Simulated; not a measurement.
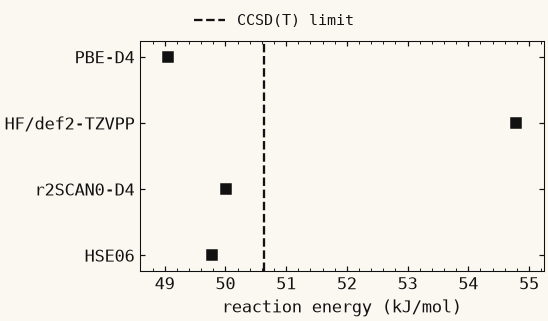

Electronic reaction energy of AlH₂SeOF ([OH][Al]([F])[SeH]) + H₂O (O) → AlH₃SeO₂ ([OH][Al]([OH])[SeH]) + HF (F) (SMILES in brackets) at several levels (functionals in def2-TZVPP unless a basis is named), isolated molecules at PBE0-D4 triple-zeta geometries, minima by their frequencies, no zero-point or thermal terms. The line is frozen-core CCSD(T) at the basis limit (MP2 extrapolated from triple and quadruple zeta, plus CCSD(T) less MP2 in a smaller set). No dispersion term is added to HSE06.

Which level comes closest to the line (CCSD(T) limit), and which misses most?

Answer. Closest r2SCAN0-D4 (50.0 kJ/mol), against 50.6 kJ/mol; farthest HF/def2-TZVPP (54.8 kJ/mol).

What do zero-point energy and temperature add?

Answer. Zero-point change −2.8 kJ/mol; at 298.15 K and 1 bar the CCSD(T) limit plus thermal terms gives an enthalpy of reaction of 48.5 and a free energy of 49.6 kJ/mol (harmonic PBE0-D4 modes, ideal gas).

Known limits of this run: no scalar relativity up to krypton; outer-core shells are correlated without core-valence functions, which makes the correlated values less sure.
